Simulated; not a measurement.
# Te on one face of a Mg slab

A Mg(0001) slab of 4 atomic planes with 0.25 of a monolayer of Te on its upper face alone (a = 3.190 Å in the plane for the 1 × 1 cell; the run's own cell, to which the k-points belong, is 2 × 2). Each panel weighs the states by their share in the outer region on that side and the vacuum beyond, unfolded onto the zone of the 1 × 1 surface cell. Computed with PBE (a plane-wave cutoff of 420 eV and 6 × 6 × 1 k-points). Zero is the Fermi level.

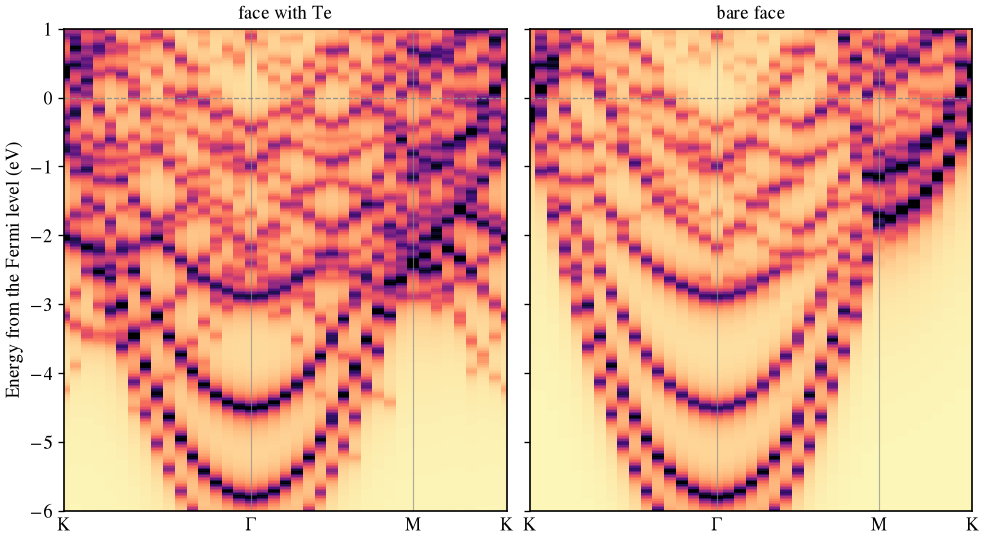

Some levels keep to one side. These, for example, have over 60 % of the weight in the outer layers of one face and under 10 % in those of the other:

| held by | point | energy (eV) | share there (%) | share at the other face (%) |
| --- | --- | --- | --- | --- |
| face with Te | K | −2.05 | 99 | 0 |
| face with Te | M | −2.41 | 89 | 1 |
| face with Te | K | −0.78 | 88 | 2 |
| bare face | K | 0.37 | 79 | 6 |

The region with Te holds one atomic plane of Mg and that of the other face two, so Mg's own bands carry less weight in the former. For comparison, half of the levels shown have more than 31 % of their weight in the outer layers with Te and more than 40 % in those of the other face. In so thin a slab bulk bands appear as separate lines too, which reach both faces. For this picture levels are drawn 120 meV wide (full width at half height); dark means much weight. Each panel has its own colour scale. Spin–orbit coupling is left out; with Te it would split and shift some states.

Cost of the run (SCF, states at listed k-points and DOS, PBE, Mg16Te, 17 atoms, k-mesh 6×6×1, cutoff 420 eV): 35 s of wall time on 8 threads of AMD EPYC 9B45 (Zen 5), shared host.
